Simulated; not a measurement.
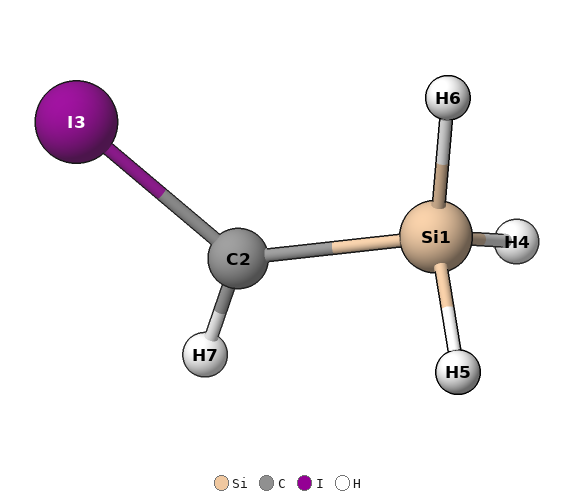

Charge +1, singlet. Computed geometry: PBE0-D4/def2-TZVP optimisation. No frequency run is at hand to confirm it as a minimum.

List the bonds and their lengths.

| bond | length (Å) | order |
| --- | --- | --- |
| Si1–C2 | 1.900 | single |
| Si1–H4 | 1.484 | single |
| Si1–H5 | 1.484 | single |
| Si1–H6 | 1.473 | single |
| C2–I3 | 1.957 | single |
| C2–H7 | 1.092 | single |

Timing: the PBE0-D4/def2-TZVP relaxation behind this (7 atoms in its input) needed 22 s of wall time on 2 threads of Arm Neoverse V2. The host was shared, so the time is rough. The program was a development build.
